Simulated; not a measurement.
**AlNH4: molecular dynamics (part 1 of 2)**

The run: molecular dynamics of AlNH4. Method and program: RKS B3LYP-D4/def2-SVP.

It belongs to a series of runs on one base structure; here: dynamics from the last frame of an earlier run. Figures and captions count atoms from 1; the log counts them from 0 in places.

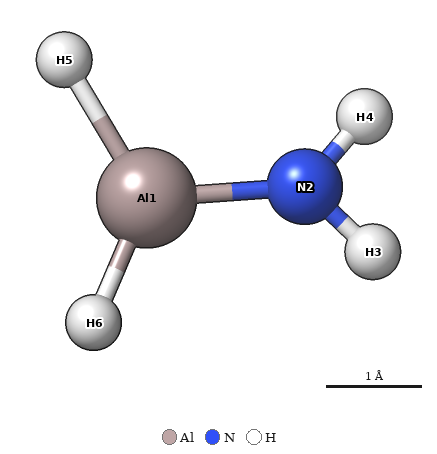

**Figure 1.** The starting structure (ball-and-stick view, seen at a tilt; atoms are numbered from 1 in the order of the input). Sticks mark near contacts. Bond lengths as drawn: Al–H 1.45 to 1.70 Å, Al–N 1.67 Å and H–N 0.99 to 1.02 Å.

## Input
```yaml
crystal:
  periodic: [false, false, false]
  atoms:
    - { symbol: Al, position_ang: [-0.00489, -0.009721, 0.072392] }
    - { symbol: "N", position_ang: [-0.005616, 0.022916, 1.741686] }
    - { symbol: H, position_ang: [-0.723216, -0.124497, 2.4101] }
    - { symbol: H, position_ang: [0.736969, -0.075919, 2.437739] }
    - { symbol: H, position_ang: [1.492083, 0.231459, -0.688831] }
    - { symbol: H, position_ang: [-1.296883, -0.089574, -0.589837] }
basis:
  gaussian: { orbitals: def2-SVP }
hamiltonian:
  xc: b3lyp
  dispersion: d4
md:
  timestep: 0.5
  n_steps: 150
  ensemble: nve
  temperature: 700.0
  initial_velocities: maxwell_boltzmann
  seed: 578578
```

Machine: 1 thread of AMD EPYC (Zen 3), 32 GiB of memory available, shared host.

Run as:
```bash
dft run input.yaml --threads 1 --pin off --max-ram 2048MiB --backend cpu --events-out ev --progress --plain --runs-dir out
```

## The program's output
```
Engine: dft, x86_64-unknown-linux-gnu
Functional definition: B3LYP
  parameter a0 = 0.2
  parameter ax = 0.72
  parameter ac = 0.81
  exchange = (1 - a0 - ax)*slater_x + ax*b88_x + a0*exact_x
  correlation = (1 - ac)*vwn_rpa_c + ac*lyp_c
546 factors; integrals over basis functions are off by at most 5.1e-4 eV
mean field evaluation 1: about -8142.2121 eV, gradient 6.0e1 eV
mean field evaluation 2: about -8120.5750 eV, gradient 1.0e2 eV
mean field evaluation 4: about -8149.4957 eV, gradient 1.7e0 eV
mean field evaluation 8: about -8149.5082 eV, gradient 5.1e-2 eV
mean field -8149.50817158 eV, -299.4889013704 hartree, gradient 3.3e-5 eV, S^2 0.000000; 0 other end points of the search recorded, 0 dependent functions left out
the calculation of the forces begins
reference -8149.50839485 eV, -299.4889095754 hartree; 12, 12 occupied and 40, 40 virtual orbitals, 546 factors
md step     0: t =     0.00 fs  T =   700.0 K  F+E_penalty+E_count = -8149.61386606 eV  E_kin = 0.361928 eV  conserved = -8149.25193806 eV  (22 SCF iters)
these checks for a lower state are left out or cut short: starts, cluster_reference, orbital_swaps, neighbouring_geometries, increment
546 factors; integrals over basis functions are off by at most 4.8e-4 eV
mean field evaluation 16: about -8149.5162 eV, gradient 2.5e-3 eV
mean field -8149.51871002 eV, -299.4892886511 hartree, gradient 1.5e-5 eV, S^2 0.000000; 0 other end points of the search recorded, 0 dependent functions left out
the calculation of the forces begins
reference -8149.51893378 eV, -299.4892968742 hartree; 12, 12 occupied and 40, 40 virtual orbitals, 546 factors
md step     1: t =     0.50 fs  T =   720.4 K  F+E_penalty+E_count = -8149.62437045 eV  E_kin = 0.372461 eV  conserved = -8149.25190989 eV  (22 SCF iters, 3 dispersion substeps)
[... from here on the SCF iterations and repeated set-up lines of each step are left out, up to the last step ...]
md step     2: t =     1.00 fs  T =   768.5 K  F+E_penalty+E_count = -8149.64923358 eV  E_kin = 0.397370 eV  conserved = -8149.25186400 eV  (21 SCF iters, 3 dispersion substeps)
md step     3: t =     1.50 fs  T =   845.6 K  F+E_penalty+E_count = -8149.68909892 eV  E_kin = 0.437197 eV  conserved = -8149.25190153 eV  (21 SCF iters, 3 dispersion substeps)
md step     4: t =     2.00 fs  T =   950.0 K  F+E_penalty+E_count = -8149.74331233 eV  E_kin = 0.491183 eV  conserved = -8149.25212963 eV  (22 SCF iters, 3 dispersion substeps)
md step     5: t =     2.50 fs  T =  1074.9 K  F+E_penalty+E_count = -8149.80833827 eV  E_kin = 0.555764 eV  conserved = -8149.25257399 eV  (21 SCF iters, 3 dispersion substeps)
md step     6: t =     3.00 fs  T =  1207.2 K  F+E_penalty+E_count = -8149.87731228 eV  E_kin = 0.624152 eV  conserved = -8149.25316016 eV  (22 SCF iters, 3 dispersion substeps)
md step     7: t =     3.50 fs  T =  1329.3 K  F+E_penalty+E_count = -8149.94107346 eV  E_kin = 0.687317 eV  conserved = -8149.25375610 eV  (22 SCF iters, 3 dispersion substeps)
md step     8: t =     4.00 fs  T =  1423.3 K  F+E_penalty+E_count = -8149.99012349 eV  E_kin = 0.735898 eV  conserved = -8149.25422585 eV  (22 SCF iters, 3 dispersion substeps)
md step     9: t =     4.50 fs  T =  1474.3 K  F+E_penalty+E_count = -8150.01672667 eV  E_kin = 0.762260 eV  conserved = -8149.25446644 eV  (22 SCF iters, 3 dispersion substeps)
md step    10: t =     5.00 fs  T =  1474.0 K  F+E_penalty+E_count = -8150.01656311 eV  E_kin = 0.762136 eV  conserved = -8149.25442691 eV  (21 SCF iters, 3 dispersion substeps)
md step    11: t =     5.50 fs  T =  1422.4 K  F+E_penalty+E_count = -8149.98956272 eV  E_kin = 0.735434 eV  conserved = -8149.25412910 eV  (21 SCF iters, 3 dispersion substeps)
md step    12: t =     6.00 fs  T =  1326.7 K  F+E_penalty+E_count = -8149.93963428 eV  E_kin = 0.685968 eV  conserved = -8149.25366663 eV  (21 SCF iters, 3 dispersion substeps)
md step    13: t =     6.50 fs  T =  1199.4 K  F+E_penalty+E_count = -8149.87332100 eV  E_kin = 0.620161 eV  conserved = -8149.25316045 eV  (21 SCF iters, 3 dispersion substeps)
md step    14: t =     7.00 fs  T =  1054.8 K  F+E_penalty+E_count = -8149.79804555 eV  E_kin = 0.545361 eV  conserved = -8149.25268454 eV  (21 SCF iters, 3 dispersion substeps)
md step    15: t =     7.50 fs  T =   906.7 K  F+E_penalty+E_count = -8149.72101160 eV  E_kin = 0.468778 eV  conserved = -8149.25223334 eV  (21 SCF iters, 3 dispersion substeps)
md step    16: t =     8.00 fs  T =   768.6 K  F+E_penalty+E_count = -8149.64917592 eV  E_kin = 0.397385 eV  conserved = -8149.25179082 eV  (22 SCF iters, 3 dispersion substeps)
md step    17: t =     8.50 fs  T =   653.5 K  F+E_penalty+E_count = -8149.58930436 eV  E_kin = 0.337874 eV  conserved = -8149.25142998 eV  (22 SCF iters, 3 dispersion substeps)
md step    18: t =     9.00 fs  T =   571.5 K  F+E_penalty+E_count = -8149.54678218 eV  E_kin = 0.295488 eV  conserved = -8149.25129382 eV  (22 SCF iters, 3 dispersion substeps)
md step    19: t =     9.50 fs  T =   526.2 K  F+E_penalty+E_count = -8149.52351499 eV  E_kin = 0.272067 eV  conserved = -8149.25144762 eV  (22 SCF iters, 3 dispersion substeps)
md step    20: t =    10.00 fs  T =   512.9 K  F+E_penalty+E_count = -8149.51699337 eV  E_kin = 0.265209 eV  conserved = -8149.25178422 eV  (24 SCF iters, 3 dispersion substeps)
md step    21: t =    10.50 fs  T =   521.7 K  F+E_penalty+E_count = -8149.52186403 eV  E_kin = 0.269763 eV  conserved = -8149.25210148 eV  (22 SCF iters, 3 dispersion substeps)
md step    22: t =    11.00 fs  T =   542.8 K  F+E_penalty+E_count = -8149.53292617 eV  E_kin = 0.280666 eV  conserved = -8149.25225970 eV  (22 SCF iters, 3 dispersion substeps)
md step    23: t =    11.50 fs  T =   570.7 K  F+E_penalty+E_count = -8149.54731399 eV  E_kin = 0.295062 eV  conserved = -8149.25225228 eV  (22 SCF iters, 3 dispersion substeps)
md step    24: t =    12.00 fs  T =   604.5 K  F+E_penalty+E_count = -8149.56473673 eV  E_kin = 0.312571 eV  conserved = -8149.25216532 eV  (22 SCF iters, 3 dispersion substeps)
md step    25: t =    12.50 fs  T =   646.3 K  F+E_penalty+E_count = -8149.58626207 eV  E_kin = 0.334160 eV  conserved = -8149.25210210 eV  (22 SCF iters, 3 dispersion substeps)
md step    26: t =    13.00 fs  T =   697.5 K  F+E_penalty+E_count = -8149.61275274 eV  E_kin = 0.360621 eV  conserved = -8149.25213223 eV  (22 SCF iters, 3 dispersion substeps)
md step    27: t =    13.50 fs  T =   757.1 K  F+E_penalty+E_count = -8149.64375283 eV  E_kin = 0.391472 eV  conserved = -8149.25228103 eV  (22 SCF iters, 3 dispersion substeps)
md step    28: t =    14.00 fs  T =   821.0 K  F+E_penalty+E_count = -8149.67704664 eV  E_kin = 0.424506 eV  conserved = -8149.25254083 eV  (20 SCF iters, 3 dispersion substeps)
md step    29: t =    14.50 fs  T =   881.7 K  F+E_penalty+E_count = -8149.70874813 eV  E_kin = 0.455862 eV  conserved = -8149.25288592 eV  (21 SCF iters, 3 dispersion substeps)
md step    30: t =    15.00 fs  T =   929.2 K  F+E_penalty+E_count = -8149.73370689 eV  E_kin = 0.480431 eV  conserved = -8149.25327589 eV  (21 SCF iters, 3 dispersion substeps)
md step    31: t =    15.50 fs  T =   952.6 K  F+E_penalty+E_count = -8149.74618207 eV  E_kin = 0.492541 eV  conserved = -8149.25364098 eV  (21 SCF iters, 3 dispersion substeps)
md step    32: t =    16.00 fs  T =   942.1 K  F+E_penalty+E_count = -8149.74097095 eV  E_kin = 0.487103 eV  conserved = -8149.25386768 eV  (21 SCF iters, 3 dispersion substeps)
md step    33: t =    16.50 fs  T =   892.3 K  F+E_penalty+E_count = -8149.71515838 eV  E_kin = 0.461341 eV  conserved = -8149.25381713 eV  (21 SCF iters, 3 dispersion substeps)
md step    34: t =    17.00 fs  T =   806.0 K  F+E_penalty+E_count = -8149.67015472 eV  E_kin = 0.416755 eV  conserved = -8149.25339955 eV  (21 SCF iters, 3 dispersion substeps)
md step    35: t =    17.50 fs  T =   696.8 K  F+E_penalty+E_count = -8149.61292990 eV  E_kin = 0.360266 eV  conserved = -8149.25266379 eV  (22 SCF iters, 3 dispersion substeps)
md step    36: t =    18.00 fs  T =   586.7 K  F+E_penalty+E_count = -8149.55515189 eV  E_kin = 0.303325 eV  conserved = -8149.25182649 eV  (22 SCF iters, 3 dispersion substeps)
md step    37: t =    18.50 fs  T =   500.4 K  F+E_penalty+E_count = -8149.50988654 eV  E_kin = 0.258705 eV  conserved = -8149.25118117 eV  (22 SCF iters, 3 dispersion substeps)
md step    38: t =    19.00 fs  T =   457.0 K  F+E_penalty+E_count = -8149.48720493 eV  E_kin = 0.236263 eV  conserved = -8149.25094146 eV  (22 SCF iters, 3 dispersion substeps)
md step    39: t =    19.50 fs  T =   463.9 K  F+E_penalty+E_count = -8149.49097331 eV  E_kin = 0.239835 eV  conserved = -8149.25113831 eV  (22 SCF iters, 3 dispersion substeps)
md step    40: t =    20.00 fs  T =   515.8 K  F+E_penalty+E_count = -8149.51833501 eV  E_kin = 0.266697 eV  conserved = -8149.25163768 eV  (22 SCF iters, 3 dispersion substeps)
md step    41: t =    20.50 fs  T =   598.5 K  F+E_penalty+E_count = -8149.56167301 eV  E_kin = 0.309436 eV  conserved = -8149.25223681 eV  (22 SCF iters, 3 dispersion substeps)
md step    42: t =    21.00 fs  T =   694.2 K  F+E_penalty+E_count = -8149.61166330 eV  E_kin = 0.358905 eV  conserved = -8149.25275856 eV  (22 SCF iters, 3 dispersion substeps)
md step    43: t =    21.50 fs  T =   787.0 K  F+E_penalty+E_count = -8149.66000464 eV  E_kin = 0.406906 eV  conserved = -8149.25309841 eV  (22 SCF iters, 3 dispersion substeps)
md step    44: t =    22.00 fs  T =   866.2 K  F+E_penalty+E_count = -8149.70107363 eV  E_kin = 0.447845 eV  conserved = -8149.25322866 eV  (22 SCF iters, 3 dispersion substeps)
md step    45: t =    22.50 fs  T =   926.9 K  F+E_penalty+E_count = -8149.73242176 eV  E_kin = 0.479248 eV  conserved = -8149.25317376 eV  (22 SCF iters, 3 dispersion substeps)
md step    46: t =    23.00 fs  T =   969.8 K  F+E_penalty+E_count = -8149.75441934 eV  E_kin = 0.501427 eV  conserved = -8149.25299260 eV  (22 SCF iters, 3 dispersion substeps)
md step    47: t =    23.50 fs  T =   999.2 K  F+E_penalty+E_count = -8149.76937559 eV  E_kin = 0.516615 eV  conserved = -8149.25276042 eV  (22 SCF iters, 3 dispersion substeps)
md step    48: t =    24.00 fs  T =  1020.9 K  F+E_penalty+E_count = -8149.78039419 eV  E_kin = 0.527837 eV  conserved = -8149.25255709 eV  (22 SCF iters, 3 dispersion substeps)
md step    49: t =    24.50 fs  T =  1040.0 K  F+E_penalty+E_count = -8149.79015461 eV  E_kin = 0.537703 eV  conserved = -8149.25245193 eV  (22 SCF iters, 3 dispersion substeps)
md step    50: t =    25.00 fs  T =  1058.7 K  F+E_penalty+E_count = -8149.79988768 eV  E_kin = 0.547413 eV  conserved = -8149.25247499 eV  (22 SCF iters, 3 dispersion substeps)
md step    51: t =    25.50 fs  T =  1076.1 K  F+E_penalty+E_count = -8149.80897385 eV  E_kin = 0.556386 eV  conserved = -8149.25258780 eV  (21 SCF iters, 3 dispersion substeps)
md step    52: t =    26.00 fs  T =  1088.6 K  F+E_penalty+E_count = -8149.81555646 eV  E_kin = 0.562869 eV  conserved = -8149.25268765 eV  (21 SCF iters, 3 dispersion substeps)
md step    53: t =    26.50 fs  T =  1093.5 K  F+E_penalty+E_count = -8149.81805484 eV  E_kin = 0.565386 eV  conserved = -8149.25266853 eV  (21 SCF iters, 3 dispersion substeps)
md step    54: t =    27.00 fs  T =  1091.1 K  F+E_penalty+E_count = -8149.81666645 eV  E_kin = 0.564157 eV  conserved = -8149.25250963 eV  (22 SCF iters, 3 dispersion substeps)
md step    55: t =    27.50 fs  T =  1085.6 K  F+E_penalty+E_count = -8149.81361892 eV  E_kin = 0.561312 eV  conserved = -8149.25230707 eV  (22 SCF iters, 3 dispersion substeps)
md step    56: t =    28.00 fs  T =  1082.3 K  F+E_penalty+E_count = -8149.81176743 eV  E_kin = 0.559572 eV  conserved = -8149.25219578 eV  (22 SCF iters, 3 dispersion substeps)
md step    57: t =    28.50 fs  T =  1083.9 K  F+E_penalty+E_count = -8149.81265229 eV  E_kin = 0.560422 eV  conserved = -8149.25223012 eV  (22 SCF iters, 3 dispersion substeps)
md step    58: t =    29.00 fs  T =  1089.6 K  F+E_penalty+E_count = -8149.81572039 eV  E_kin = 0.563378 eV  conserved = -8149.25234249 eV  (22 SCF iters, 3 dispersion substeps)
md step    59: t =    29.50 fs  T =  1096.4 K  F+E_penalty+E_count = -8149.81928833 eV  E_kin = 0.566869 eV  conserved = -8149.25241933 eV  (22 SCF iters, 3 dispersion substeps)
md step    60: t =    30.00 fs  T =  1102.0 K  F+E_penalty+E_count = -8149.82219576 eV  E_kin = 0.569796 eV  conserved = -8149.25240018 eV  (22 SCF iters, 3 dispersion substeps)
md step    61: t =    30.50 fs  T =  1107.1 K  F+E_penalty+E_count = -8149.82473407 eV  E_kin = 0.572427 eV  conserved = -8149.25230734 eV  (22 SCF iters, 3 dispersion substeps)
md step    62: t =    31.00 fs  T =  1114.3 K  F+E_penalty+E_count = -8149.82836358 eV  E_kin = 0.576153 eV  conserved = -8149.25221054 eV  (22 SCF iters, 3 dispersion substeps)
md step    63: t =    31.50 fs  T =  1126.6 K  F+E_penalty+E_count = -8149.83469400 eV  E_kin = 0.582517 eV  conserved = -8149.25217729 eV  (22 SCF iters, 3 dispersion substeps)
md step    64: t =    32.00 fs  T =  1145.4 K  F+E_penalty+E_count = -8149.84445051 eV  E_kin = 0.592204 eV  conserved = -8149.25224638 eV  (23 SCF iters, 3 dispersion substeps)
md step    65: t =    32.50 fs  T =  1169.0 K  F+E_penalty+E_count = -8149.85684507 eV  E_kin = 0.604419 eV  conserved = -8149.25242657 eV  (22 SCF iters, 3 dispersion substeps)
md step    66: t =    33.00 fs  T =  1192.8 K  F+E_penalty+E_count = -8149.86941112 eV  E_kin = 0.616708 eV  conserved = -8149.25270339 eV  (22 SCF iters, 3 dispersion substeps)
md step    67: t =    33.50 fs  T =  1209.2 K  F+E_penalty+E_count = -8149.87823037 eV  E_kin = 0.625194 eV  conserved = -8149.25303624 eV  (22 SCF iters, 3 dispersion substeps)
md step    68: t =    34.00 fs  T =  1209.3 K  F+E_penalty+E_count = -8149.87860224 eV  E_kin = 0.625258 eV  conserved = -8149.25334432 eV  (22 SCF iters, 3 dispersion substeps)
md step    69: t =    34.50 fs  T =  1185.3 K  F+E_penalty+E_count = -8149.86633716 eV  E_kin = 0.612836 eV  conserved = -8149.25350159 eV  (22 SCF iters, 3 dispersion substeps)
md step    70: t =    35.00 fs  T =  1133.9 K  F+E_penalty+E_count = -8149.83967281 eV  E_kin = 0.586292 eV  conserved = -8149.25338123 eV  (22 SCF iters, 3 dispersion substeps)
md step    71: t =    35.50 fs  T =  1060.2 K  F+E_penalty+E_count = -8149.80113138 eV  E_kin = 0.548187 eV  conserved = -8149.25294422 eV  (22 SCF iters, 3 dispersion substeps)
md step    72: t =    36.00 fs  T =   977.9 K  F+E_penalty+E_count = -8149.75796230 eV  E_kin = 0.505635 eV  conserved = -8149.25232771 eV  (22 SCF iters, 3 dispersion substeps)
md step    73: t =    36.50 fs  T =   905.5 K  F+E_penalty+E_count = -8149.71997668 eV  E_kin = 0.468155 eV  conserved = -8149.25182174 eV  (21 SCF iters, 3 dispersion substeps)
md step    74: t =    37.00 fs  T =   857.8 K  F+E_penalty+E_count = -8149.69520011 eV  E_kin = 0.443498 eV  conserved = -8149.25170212 eV  (21 SCF iters, 3 dispersion substeps)
md step    75: t =    37.50 fs  T =   838.9 K  F+E_penalty+E_count = -8149.68579709 eV  E_kin = 0.433761 eV  conserved = -8149.25203560 eV  (21 SCF iters, 3 dispersion substeps)
md step    76: t =    38.00 fs  T =   840.2 K  F+E_penalty+E_count = -8149.68705239 eV  E_kin = 0.434416 eV  conserved = -8149.25263604 eV  (22 SCF iters, 3 dispersion substeps)
md step    77: t =    38.50 fs  T =   844.9 K  F+E_penalty+E_count = -8149.69005420 eV  E_kin = 0.436849 eV  conserved = -8149.25320556 eV  (22 SCF iters, 3 dispersion substeps)
md step    78: t =    39.00 fs  T =   836.7 K  F+E_penalty+E_count = -8149.68610332 eV  E_kin = 0.432587 eV  conserved = -8149.25351622 eV  (22 SCF iters, 3 dispersion substeps)
md step    79: t =    39.50 fs  T =   806.0 K  F+E_penalty+E_count = -8149.67020789 eV  E_kin = 0.416714 eV  conserved = -8149.25349361 eV  (22 SCF iters, 3 dispersion substeps)
md step    80: t =    40.00 fs  T =   752.6 K  F+E_penalty+E_count = -8149.64234183 eV  E_kin = 0.389148 eV  conserved = -8149.25319369 eV  (22 SCF iters, 3 dispersion substeps)
md step    81: t =    40.50 fs  T =   684.6 K  F+E_penalty+E_count = -8149.60672310 eV  E_kin = 0.353988 eV  conserved = -8149.25273522 eV  (22 SCF iters, 3 dispersion substeps)
md step    82: t =    41.00 fs  T =   614.7 K  F+E_penalty+E_count = -8149.57007031 eV  E_kin = 0.317827 eV  conserved = -8149.25224369 eV  (21 SCF iters, 3 dispersion substeps)
md step    83: t =    41.50 fs  T =   556.8 K  F+E_penalty+E_count = -8149.53969059 eV  E_kin = 0.287868 eV  conserved = -8149.25182255 eV  (21 SCF iters, 3 dispersion substeps)
md step    84: t =    42.00 fs  T =   522.8 K  F+E_penalty+E_count = -8149.52187046 eV  E_kin = 0.270326 eV  conserved = -8149.25154432 eV  (21 SCF iters, 3 dispersion substeps)
md step    85: t =    42.50 fs  T =   520.8 K  F+E_penalty+E_count = -8149.52071923 eV  E_kin = 0.269266 eV  conserved = -8149.25145287 eV  (21 SCF iters, 3 dispersion substeps)
md step    86: t =    43.00 fs  T =   552.9 K  F+E_penalty+E_count = -8149.53745369 eV  E_kin = 0.285890 eV  conserved = -8149.25156327 eV  (22 SCF iters, 3 dispersion substeps)
md step    87: t =    43.50 fs  T =   615.6 K  F+E_penalty+E_count = -8149.57014518 eV  E_kin = 0.318294 eV  conserved = -8149.25185107 eV  (21 SCF iters, 3 dispersion substeps)
md step    88: t =    44.00 fs  T =   699.9 K  F+E_penalty+E_count = -8149.61409425 eV  E_kin = 0.361855 eV  conserved = -8149.25223967 eV  (21 SCF iters, 3 dispersion substeps)
md step    89: t =    44.50 fs  T =   793.7 K  F+E_penalty+E_count = -8149.66300174 eV  E_kin = 0.410389 eV  conserved = -8149.25261282 eV  (21 SCF iters, 3 dispersion substeps)
md step    90: t =    45.00 fs  T =   885.5 K  F+E_penalty+E_count = -8149.71072528 eV  E_kin = 0.457856 eV  conserved = -8149.25286895 eV  (21 SCF iters, 3 dispersion substeps)
md step    91: t =    45.50 fs  T =   966.8 K  F+E_penalty+E_count = -8149.75282917 eV  E_kin = 0.499849 eV  conserved = -8149.25297968 eV  (21 SCF iters, 3 dispersion substeps)
md step    92: t =    46.00 fs  T =  1032.9 K  F+E_penalty+E_count = -8149.78706121 eV  E_kin = 0.534062 eV  conserved = -8149.25299909 eV  (21 SCF iters, 3 dispersion substeps)
md step    93: t =    46.50 fs  T =  1082.4 K  F+E_penalty+E_count = -8149.81265145 eV  E_kin = 0.559652 eV  conserved = -8149.25299902 eV  (21 SCF iters, 3 dispersion substeps)
md step    94: t =    47.00 fs  T =  1114.6 K  F+E_penalty+E_count = -8149.82931552 eV  E_kin = 0.576314 eV  conserved = -8149.25300156 eV  (21 SCF iters, 3 dispersion substeps)
md step    95: t =    47.50 fs  T =  1129.4 K  F+E_penalty+E_count = -8149.83690959 eV  E_kin = 0.583933 eV  conserved = -8149.25297706 eV  (21 SCF iters, 3 dispersion substeps)
md step    96: t =    48.00 fs  T =  1127.4 K  F+E_penalty+E_count = -8149.83580220 eV  E_kin = 0.582907 eV  conserved = -8149.25289489 eV  (21 SCF iters, 3 dispersion substeps)
md step    97: t =    48.50 fs  T =  1111.1 K  F+E_penalty+E_count = -8149.82727137 eV  E_kin = 0.574506 eV  conserved = -8149.25276585 eV  (21 SCF iters, 3 dispersion substeps)
md step    98: t =    49.00 fs  T =  1084.4 K  F+E_penalty+E_count = -8149.81333800 eV  E_kin = 0.560701 eV  conserved = -8149.25263704 eV  (21 SCF iters, 3 dispersion substeps)
md step    99: t =    49.50 fs  T =  1051.2 K  F+E_penalty+E_count = -8149.79608229 eV  E_kin = 0.543525 eV  conserved = -8149.25255766 eV  (22 SCF iters, 3 dispersion substeps)
md step   100: t =    50.00 fs  T =  1014.2 K  F+E_penalty+E_count = -8149.77692249 eV  E_kin = 0.524375 eV  conserved = -8149.25254789 eV  (22 SCF iters, 3 dispersion substeps)
md step   101: t =    50.50 fs  T =   974.3 K  F+E_penalty+E_count = -8149.75631777 eV  E_kin = 0.503730 eV  conserved = -8149.25258808 eV  (22 SCF iters, 3 dispersion substeps)
md step   102: t =    51.00 fs  T =   931.1 K  F+E_penalty+E_count = -8149.73406179 eV  E_kin = 0.481433 eV  conserved = -8149.25262915 eV  (22 SCF iters, 3 dispersion substeps)
md step   103: t =    51.50 fs  T =   884.6 K  F+E_penalty+E_count = -8149.71000569 eV  E_kin = 0.457387 eV  conserved = -8149.25261837 eV  (22 SCF iters, 3 dispersion substeps)
md step   104: t =    52.00 fs  T =   836.1 K  F+E_penalty+E_count = -8149.68483103 eV  E_kin = 0.432309 eV  conserved = -8149.25252239 eV  (22 SCF iters, 3 dispersion substeps)
md step   105: t =    52.50 fs  T =   789.5 K  F+E_penalty+E_count = -8149.66052208 eV  E_kin = 0.408185 eV  conserved = -8149.25233734 eV  (22 SCF iters, 3 dispersion substeps)
md step   106: t =    53.00 fs  T =   751.1 K  F+E_penalty+E_count = -8149.64042436 eV  E_kin = 0.388351 eV  conserved = -8149.25207372 eV  (22 SCF iters, 3 dispersion substeps)
```

Time and hardware: the B3LYP-D4/def2-SVP dynamics run behind this (6 atoms in its input) took 2.3 min (wall time) on one thread of AMD EPYC 7R43 (Zen 3). The machine was shared, so the time is rough. The program was a development build.
